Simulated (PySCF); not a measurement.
# C₁₃H₁₁N: NMR shifts at several levels of theory

How much do the NMR shifts of C₁₃H₁₁N (`C#Cc1cccn1Cc1ccccc1`) depend on the level of theory, and what does each level cost?

Programs: PySCF 2.14.0, with density-fitted response routines of our own. Each step states its level of theory. These are calculated values for one molecule in the gas phase, unless marked as measured. Atoms count from 0, in the outputs and in this text.

**1. Starting geometry**

25 atoms, charge 0, multiplicity 1; geometry from: GFN2-xTB.

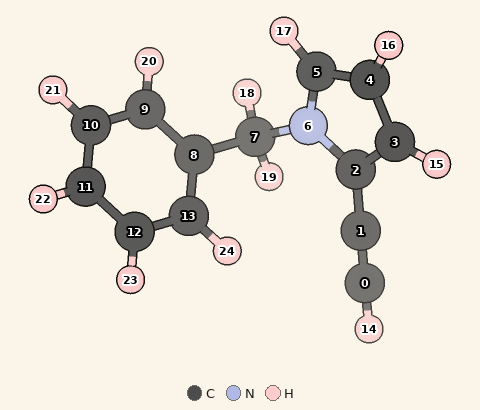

The starting geometry (carbon dark grey, nitrogen light blue, hydrogen pink), atoms numbered.

**2. Relaxing the molecule at PBE0-D3(BJ)/def2-SVP**

The job: settings as JSON, then the geometry in Å.

```
{"job": {"xc": "PBE0", "basis": "def2-SVP", "d3": "d3bj", "grid": 1, "kind": "geom"}, "charge": 0, "multiplicity": 1}
C      1.408280    -2.767430     1.820910
C      1.627280    -1.673900     1.371420
C      1.879430    -0.399150     0.844910
C      2.672340     0.613180     1.350600
C      2.600520     1.682420     0.446180
C      1.772680     1.293890    -0.576020
N      1.345010     0.030250    -0.339670
C      0.396240    -0.694950    -1.147720
C     -1.004350    -0.197700    -0.878900
C     -1.643430     0.651100    -1.771110
C     -2.905720     1.143400    -1.487370
C     -3.537150     0.792780    -0.306900
C     -2.902840    -0.051300     0.589500
C     -1.641950    -0.543520     0.306160
H      1.226580    -3.716580     2.227870
H      3.233800     0.573870     2.263120
H      3.100260     2.627160     0.533750
H      1.462190     1.827020    -1.453440
H      0.650460    -0.559730    -2.203920
H      0.477120    -1.756050    -0.892520
H     -1.154120     0.928280    -2.694530
H     -3.395770     1.803100    -2.188350
H     -4.520650     1.178660    -0.083100
H     -3.391980    -0.327110     1.511990
H     -1.142070    -1.197600     1.006370
```

The program printed:

```text
step   0  E = -555.65076874  max force = 0.019357
step   1  E = -555.65416057  max force = 0.005843
step   2  E = -555.65386102  max force = 0.008405
step   3  E = -555.65438253  max force = 0.002486
step   4  E = -555.65428117  max force = 0.004965
step   5  E = -555.65444327  max force = 0.000744
step   6  E = -555.65445110  max force = 0.000640
step   7  E = -555.65446477  max force = 0.000521
step   8  E = -555.65448314  max force = 0.000280
step   9  E = -555.65449850  max force = 0.000256
step  10  E = -555.65451071  max force = 0.000260
optimisation converged
```

Wall time 3.2 min (8 threads of AMD EPYC 7R43 (Zen 3), shared host).

Step by step: (the energy doesn't fall at every step)

```
step  energy from step 0 (eV)  largest force component (eV/Å)
   0                   0.0000                          0.9954
   1                  -0.0923                          0.3005
   2                  -0.0841                          0.4322
   3                  -0.0983                          0.1278
   4                  -0.0956                          0.2553
   5                  -0.1000                          0.0383
   6                  -0.1002                          0.0329
   7                  -0.1006                          0.0268
   8                  -0.1011                          0.0144
   9                  -0.1015                          0.0132
  10                  -0.1018                          0.0134
```

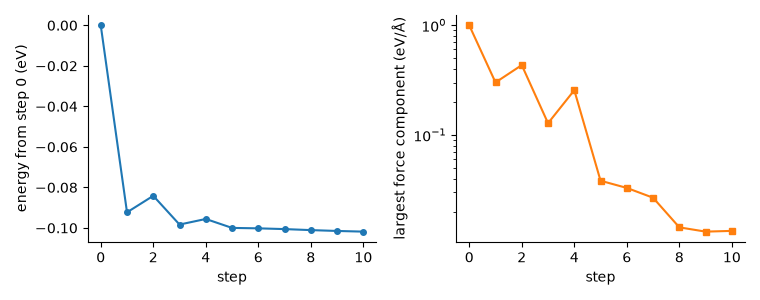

Energy and force, step by step.

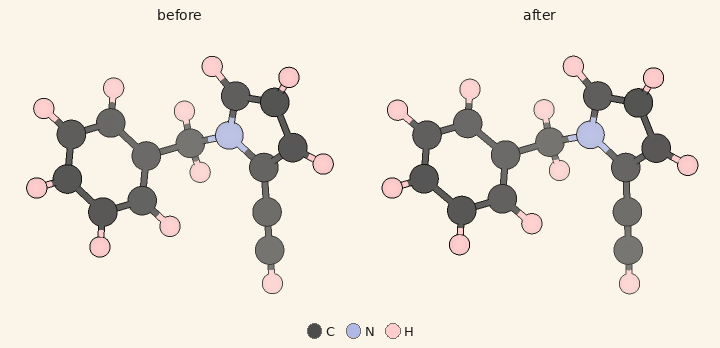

Before and after, at one scale.

Distances of close pairs at the start and the end, largest changes first:

```csv
bond,before (Å),after (Å),change (Å)
C0–H14,1.049,1.074,+0.025
C4–H16,1.072,1.088,+0.015
C5–H17,1.073,1.088,+0.015
C3–H15,1.072,1.087,+0.015
C0–C1,1.202,1.216,+0.014
C2–N6,1.369,1.382,+0.013
C9–H20,1.081,1.094,+0.013
C13–H24,1.081,1.094,+0.013
```

The end geometry stands in the next job.

```csv
at the end point,value
point group (found at 0.08 Å tolerance),C1
"rotational constants (GHz, main isotopes)","1.239, 0.478, 0.400"
dipole moment (D),1.82
```

**3. NMR shieldings: PBE0/pcSseg-1**

The job: settings as JSON, then the geometry in Å.

```
{"job": {"kind": "nmr", "xc": "PBE0", "basis": "pcSseg-1", "pop": false}, "charge": 0, "multiplicity": 1}
C      1.394830    -2.848350     1.749734
C      1.655737    -1.734808     1.336580
C      1.941003    -0.436633     0.854414
C      2.770375     0.551527     1.375523
C      2.694074     1.664116     0.509858
C      1.824162     1.327583    -0.510997
N      1.378756     0.058282    -0.306889
C      0.389511    -0.621211    -1.118684
C     -1.017117    -0.141686    -0.859538
C     -1.710713     0.590523    -1.825379
C     -3.003963     1.050097    -1.576592
C     -3.613307     0.782038    -0.353389
C     -2.926365     0.051439     0.617551
C     -1.637257    -0.409178     0.366723
H      1.180231    -3.834164     2.117663
H      3.362673     0.452431     2.281994
H      3.219801     2.610890     0.612756
H      1.481614     1.903666    -1.368086
H      0.649731    -0.480508    -2.178116
H      0.475562    -1.694914    -0.897877
H     -1.234259     0.801762    -2.787198
H     -3.535663     1.620611    -2.341817
H     -4.625825     1.141290    -0.154806
H     -3.401363    -0.163102     1.577827
H     -1.100068    -0.981608     1.127974
```

With the program's defaults for keys left out, this is: GIAO PBE0/pcSseg-1 NMR shielding, non-relativistic, gas phase.

The program printed:

```text
coarse grid: 22000 points
cycle   1  E = -555.7901508047  dE =  2.595e+00  |g| = 5.291e-01  |ddm| = 5.072e+00
cycle   2  E = -555.7496186964  dE =  4.053e-02  |g| = 6.869e-01  |ddm| = 1.397e+00
cycle   3  E = -555.8592125122  dE = -1.096e-01  |g| = 1.772e-01  |ddm| = 7.683e-01
cycle   4  E = -555.8665857261  dE = -7.373e-03  |g| = 4.893e-02  |ddm| = 2.110e-01
cycle   5  E = -555.8669810959  dE = -3.954e-04  |g| = 2.858e-02  |ddm| = 6.330e-02
cycle   6  E = -555.8671767701  dE = -1.957e-04  |g| = 7.159e-03  |ddm| = 2.623e-02
cycle   7  E = -555.8671885885  dE = -1.182e-05  |g| = 2.103e-03  |ddm| = 7.366e-03
cycle   8  E = -555.8671896556  dE = -1.067e-06  |g| = 6.071e-04  |ddm| = 2.440e-03
final grid: 215792 points
cycle   9  E = -555.9504562622  dE = -6.492e-05  |g| = 8.540e-03  |ddm| = 8.987e-02
cycle  10  E = -555.9504542927  dE =  1.969e-06  |g| = 9.202e-03  |ddm| = 2.080e-02
cycle  11  E = -555.9504755001  dE = -2.121e-05  |g| = 2.131e-03  |ddm| = 1.066e-02
cycle  12  E = -555.9504765069  dE = -1.007e-06  |g| = 5.460e-04  |ddm| = 1.958e-03
cycle  13  E = -555.9504765706  dE = -6.370e-08  |g| = 2.030e-04  |ddm| = 5.725e-04
cycle  14  E = -555.9504765797  dE = -9.122e-09  |g| = 5.896e-05  |ddm| = 2.012e-04
cycle  15  E = -555.9504765804  dE = -7.392e-10  |g| = 2.105e-05  |ddm| = 7.176e-05
converged SCF energy = -555.9504765804

GIAO shielding tensors (ppm)
atom      isotropic    diamagn.    paramagn.     s11        s22        s33       span
  0 C       93.282     259.531    -166.249     19.915     63.700    196.231    176.316
  1 C      103.981     247.196    -143.215      6.260     12.079    293.603    287.343
  2 C       67.555     250.397    -182.842      3.368     75.372    123.926    120.559
  3 C       59.907     254.694    -194.787    -20.565     46.689    153.596    174.161
  4 C       69.760     258.408    -188.648     -6.077     54.399    160.960    167.037
  5 C       58.087     250.535    -192.448    -12.437     54.985    131.713    144.151
  6 N       62.086     331.834    -269.747    -26.102     44.577    167.785    193.887
  7 C      132.223     244.962    -112.738    112.992    133.041    150.638     37.646
  8 C       39.833     262.175    -222.342    -59.631      9.150    169.980    229.610
  9 C       51.229     251.234    -200.006    -53.691     47.700    159.677    213.368
 10 C       50.741     254.077    -203.336    -58.915     37.041    174.096    233.011
 11 C       50.727     254.384    -203.657    -59.768     35.686    176.263    236.031
 12 C       49.608     253.758    -204.151    -61.903     35.669    175.057    236.960
 13 C       48.492     252.559    -204.066    -56.985     30.675    171.786    228.771
 14 H       27.621      32.654      -5.033     23.614     24.223     35.027     11.413
 15 H       24.519      31.630      -7.112     21.724     24.390     27.442      5.718
 16 H       25.073      30.723      -5.650     22.217     25.198     27.804      5.586
 17 H       24.699      31.774      -7.075     20.327     25.550     28.221      7.894
 18 H       27.045      31.707      -4.662     22.953     25.989     32.193      9.239
 19 H       25.805      30.966      -5.161     22.147     25.750     29.519      7.372
 20 H       23.913      32.687      -8.774     20.526     22.726     28.488      7.962
 21 H       23.838      28.408      -4.570     20.314     24.484     26.716      6.402
 22 H       23.878      28.071      -4.193     20.428     24.863     26.343      5.915
 23 H       23.821      30.655      -6.834     20.019     24.031     27.414      7.396
 24 H       23.342      34.436     -11.095     17.690     22.642     29.693     12.003
```

It took 53 s on 8 threads of AMD EPYC 7R43 (Zen 3), shared host.

The references, computed at this level on geometries of the same kind, shield at (ppm): 1H TMS 31.27, 13C TMS 184.4, 15N NH3 265.7. Their shielding less the atom's gives the shift. The references are single molecules in the gas phase, so shifts against H2O, NH3, PH3, H3PO4 or CFCl3 are not on the usual liquid scales and can be off by tens of ppm. Atoms listed in one row are averaged.

```csv
atoms,environment,σ (ppm),δ (ppm),δ scaled to CDCl3
C8,substituted aromatic carbon,39.8,144.6,139.9
"C9, C13",aromatic CH,49.9,134.5,130.1
"C10, C12",aromatic CH,50.2,134.2,129.8
C11,aromatic CH,50.7,133.7,129.3
C5,aromatic CH next to a ring nitrogen,58.1,126.3,122.2
C3,aromatic CH,59.9,124.5,120.4
C2,substituted aromatic carbon next to a ring nitrogen,67.6,116.9,113.0
C4,aromatic CH,69.8,114.6,110.8
C0,terminal alkyne carbon,93.3,91.1,88.0
C1,alkyne carbon,104.0,80.4,77.6
C7,"sp3 CH2 bonded to N, on an aromatic ring",132.2,52.2,50.2
"H20, H24",hydrogen on an aromatic CH,23.63,7.64,7.46
"H21, H23",hydrogen on an aromatic CH,23.83,7.44,7.26
H22,hydrogen on an aromatic CH,23.88,7.39,7.22
H15,hydrogen on an aromatic CH,24.52,6.75,6.61
H17,hydrogen on an aromatic CH next to a ring nitrogen,24.70,6.57,6.44
H16,hydrogen on an aromatic CH,25.07,6.19,6.09
"H18, H19","hydrogen on an sp3 CH2 bonded to N, on an aromatic ring",26.43,4.84,4.80
H14,hydrogen on a terminal alkyne carbon,27.62,3.65,3.67
N6,pyrrole-type ring nitrogen,62.1,203.6,–
```

The scaled column applies a straight-line fit of computed shieldings to shifts measured in CDCl3 (root-mean-square error 0.21 ppm for H, 2.0 ppm for C).

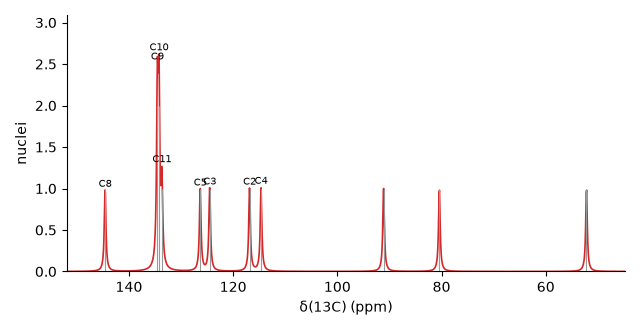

13C lines at the computed shifts, without couplings. Lines are broadened to a width of 0.37 ppm (Lorentzian).

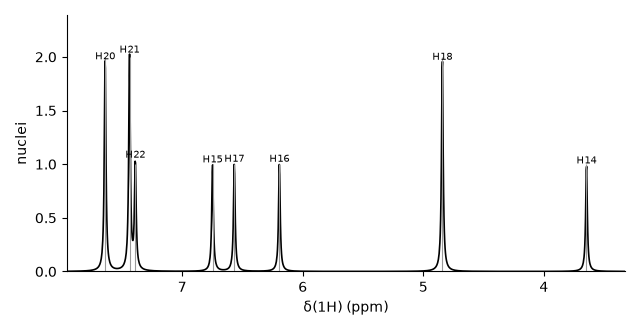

1H lines at the computed shifts, without couplings. Lines are broadened to a width of 0.02 ppm (Lorentzian).

Ring of atoms C2, C3, C4, C5, N6: NICS(0) -13.7, NICS(1) -10.7, NICS(1)zz -26.9 ppm (means of both faces).

Ring of atoms C8, C9, C10, C11, C12, C13: NICS(0) -8.9, NICS(1) -11.5, NICS(1)zz -28.5 ppm (means of both faces).

**4. NMR shieldings: PBE/pcSseg-1**

Settings changed since step 3:

```diff
@@ -1,2 +1,2 @@
-{"job": {"kind": "nmr", "xc": "PBE0", "basis": "pcSseg-1", "pop": false}, "charge": 0, "multiplicity": 1}
+{"job": {"kind": "nmr", "xc": "PBE", "basis": "pcSseg-1", "pop": false}, "charge": 0, "multiplicity": 1}
 C      1.394830    -2.848350     1.749734
```

Method: GIAO PBE/pcSseg-1 NMR shielding, non-relativistic, gas phase.

The program printed:

```text
coarse grid: 22000 points
cycle   1  E = -555.6474788330  dE =  2.038e+00  |g| = 7.372e-01  |ddm| = 5.195e+00
cycle   2  E = -555.4194414313  dE =  2.280e-01  |g| = 1.190e+00  |ddm| = 2.110e+00
cycle   3  E = -555.7606569346  dE = -3.412e-01  |g| = 3.831e-01  |ddm| = 1.516e+00
cycle   4  E = -555.7980982446  dE = -3.744e-02  |g| = 6.662e-02  |ddm| = 4.302e-01
cycle   5  E = -555.7986527586  dE = -5.545e-04  |g| = 4.692e-02  |ddm| = 1.191e-01
cycle   6  E = -555.7991474672  dE = -4.947e-04  |g| = 2.060e-02  |ddm| = 5.547e-02
cycle   7  E = -555.7992445995  dE = -9.713e-05  |g| = 8.456e-03  |ddm| = 2.104e-02
cycle   8  E = -555.7992612810  dE = -1.668e-05  |g| = 2.713e-03  |ddm| = 8.639e-03
cycle   9  E = -555.7992632382  dE = -1.957e-06  |g| = 4.657e-04  |ddm| = 2.853e-03
final grid: 215792 points
cycle  10  E = -555.9139904718  dE = -8.147e-05  |g| = 1.492e-02  |ddm| = 1.235e-01
cycle  11  E = -555.9139343871  dE =  5.608e-05  |g| = 2.069e-02  |ddm| = 4.373e-02
cycle  12  E = -555.9140458567  dE = -1.115e-04  |g| = 5.056e-03  |ddm| = 2.807e-02
cycle  13  E = -555.9140521979  dE = -6.341e-06  |g| = 1.159e-03  |ddm| = 5.328e-03
cycle  14  E = -555.9140524554  dE = -2.575e-07  |g| = 5.625e-04  |ddm| = 1.346e-03
cycle  15  E = -555.9140525286  dE = -7.319e-08  |g| = 1.676e-04  |ddm| = 5.232e-04
cycle  16  E = -555.9140525352  dE = -6.600e-09  |g| = 4.992e-05  |ddm| = 1.950e-04
cycle  17  E = -555.9140525358  dE = -5.828e-10  |g| = 2.270e-05  |ddm| = 6.881e-05
converged SCF energy = -555.9140525358

GIAO shielding tensors (ppm)
atom      isotropic    diamagn.    paramagn.     s11        s22        s33       span
  0 C       91.835     257.797    -165.962     19.365     63.971    192.170    172.805
  1 C       98.092     246.321    -148.230      3.614      8.584    282.077    278.463
  2 C       65.805     251.959    -186.154      8.554     71.502    117.359    108.805
  3 C       58.366     252.799    -194.433    -18.537     45.863    147.771    166.308
  4 C       67.001     256.696    -189.695     -6.334     51.917    155.418    161.752
  5 C       57.363     250.505    -193.142     -8.628     54.948    125.770    134.398
  6 N       57.117     331.664    -274.547    -26.655     41.136    156.871    183.527
  7 C      126.041     247.050    -121.008    105.860    126.943    145.322     39.462
  8 C       37.596     261.474    -223.879    -57.650      6.925    163.512    221.161
  9 C       49.224     250.573    -201.349    -51.648     46.426    152.893    204.541
 10 C       48.630     252.894    -204.264    -57.307     35.436    167.760    225.067
 11 C       48.767     253.164    -204.396    -58.188     34.290    170.201    228.389
 12 C       47.610     252.936    -205.326    -60.138     34.060    168.908    229.046
 13 C       46.693     252.614    -205.921    -54.834     29.059    165.855    220.689
 14 H       27.674      32.886      -5.212     23.897     24.476     34.650     10.753
 15 H       24.601      31.765      -7.164     22.089     24.431     27.282      5.193
 16 H       25.105      30.739      -5.635     22.552     25.299     27.462      4.910
 17 H       24.771      32.178      -7.407     20.659     25.463     28.190      7.531
 18 H       26.991      31.584      -4.593     23.114     26.054     31.804      8.690
 19 H       25.683      31.119      -5.436     22.209     25.675     29.164      6.956
 20 H       23.976      32.859      -8.883     20.862     22.619     28.448      7.585
 21 H       23.877      28.380      -4.503     20.579     24.303     26.748      6.169
 22 H       23.917      28.056      -4.139     20.700     24.650     26.399      5.699
 23 H       23.857      30.712      -6.855     20.286     23.868     27.417      7.131
 24 H       23.381      34.852     -11.471     17.988     22.510     29.645     11.656
```

Wall time 36 s (8 threads of AMD EPYC 7R43 (Zen 3), shared host).

In short: δ C8 142.4, C9 132.1, C10 131.9, C11 131.3, H20 7.52, H21 7.33 ppm (means over like atoms).

**5. Shielding tensors: wB97X-D/pcSseg-1**

Settings changed since step 4:

```diff
@@ -1,2 +1,2 @@
-{"job": {"kind": "nmr", "xc": "PBE", "basis": "pcSseg-1", "pop": false}, "charge": 0, "multiplicity": 1}
+{"job": {"kind": "nmr", "xc": "wB97X-D", "basis": "pcSseg-1", "pop": false}, "charge": 0, "multiplicity": 1}
 C      1.394830    -2.848350     1.749734
```

Method: GIAO wB97X-D/pcSseg-1 NMR shielding, non-relativistic, gas phase.

The program printed:

```text
coarse grid: 22000 points
cycle   1  E = -556.2570808778  dE =  3.204e+00  |g| = 4.428e-01  |ddm| = 5.067e+00
cycle   2  E = -556.2825167171  dE = -2.544e-02  |g| = 3.884e-01  |ddm| = 1.006e+00
cycle   3  E = -556.3150566793  dE = -3.254e-02  |g| = 1.062e-01  |ddm| = 4.049e-01
cycle   4  E = -556.3174186065  dE = -2.362e-03  |g| = 4.408e-02  |ddm| = 1.351e-01
cycle   5  E = -556.3178568680  dE = -4.383e-04  |g| = 1.129e-02  |ddm| = 4.875e-02
cycle   6  E = -556.3178851840  dE = -2.832e-05  |g| = 3.613e-03  |ddm| = 1.173e-02
cycle   7  E = -556.3178886421  dE = -3.458e-06  |g| = 1.126e-03  |ddm| = 4.095e-03
final grid: 215792 points
cycle   8  E = -556.4091298962  dE = -3.035e-04  |g| = 5.635e-03  |ddm| = 1.086e-01
cycle   9  E = -556.4091336825  dE = -3.786e-06  |g| = 4.993e-03  |ddm| = 1.323e-02
cycle  10  E = -556.4091385580  dE = -4.876e-06  |g| = 1.160e-03  |ddm| = 4.428e-03
cycle  11  E = -556.4091388345  dE = -2.764e-07  |g| = 4.770e-04  |ddm| = 1.699e-03
cycle  12  E = -556.4091388901  dE = -5.565e-08  |g| = 9.880e-05  |ddm| = 5.466e-04
cycle  13  E = -556.4091388932  dE = -3.105e-09  |g| = 4.818e-05  |ddm| = 1.850e-04
cycle  14  E = -556.4091388939  dE = -7.303e-10  |g| = 1.870e-05  |ddm| = 7.778e-05
converged SCF energy = -556.4091388939

GIAO shielding tensors (ppm)
atom      isotropic    diamagn.    paramagn.     s11        s22        s33       span
  0 C       93.232     260.337    -167.104     18.727     61.486    199.484    180.756
  1 C      105.179     250.052    -144.873      5.149     11.238    299.148    293.999
  2 C       66.304     251.695    -185.391     -2.232     76.937    124.207    126.439
  3 C       58.790     255.592    -196.801    -23.980     46.345    154.006    177.986
  4 C       69.229     259.116    -189.887     -8.576     54.926    161.338    169.914
  5 C       56.679     251.454    -194.775    -16.432     54.762    131.706    148.138
  6 N       62.773     332.011    -269.239    -27.672     46.076    169.914    197.586
  7 C      132.591     245.050    -112.459    114.066    133.155    150.553     36.487
  8 C       38.491     262.740    -224.250    -63.334      8.445    170.361    233.695
  9 C       50.188     252.362    -202.174    -56.792     47.187    160.170    216.962
 10 C       49.735     254.746    -205.011    -62.131     36.566    174.769    236.900
 11 C       49.719     255.113    -205.394    -62.835     35.284    176.706    239.541
 12 C       48.551     254.323    -205.772    -65.098     35.170    175.580    240.678
 13 C       47.545     253.432    -205.887    -60.018     30.843    171.809    231.827
 14 H       27.775      32.508      -4.733     23.656     24.280     35.388     11.731
 15 H       24.605      31.221      -6.617     21.829     24.426     27.559      5.730
 16 H       25.182      30.676      -5.494     22.321     25.316     27.909      5.588
 17 H       24.783      32.042      -7.259     20.427     25.580     28.342      7.915
 18 H       27.182      32.004      -4.823     23.129     26.101     32.315      9.186
 19 H       25.986      31.517      -5.530     22.338     25.928     29.693      7.355
 20 H       24.002      32.884      -8.883     20.637     22.776     28.591      7.955
 21 H       23.941      28.373      -4.432     20.456     24.553     26.814      6.358
 22 H       23.982      27.978      -3.996     20.563     24.934     26.448      5.885
 23 H       23.927      30.778      -6.851     20.155     24.098     27.528      7.372
 24 H       23.434      35.060     -11.627     17.818     22.707     29.775     11.957
```

It took 70 s on 8 threads of AMD EPYC 7R43 (Zen 3), shared host.

Key values: δ C8 146.0, C9 135.7, C10 135.4, C11 134.8, H20 7.66, H21 7.45 ppm (means over like atoms).

(Continued in part 2 of 2.)
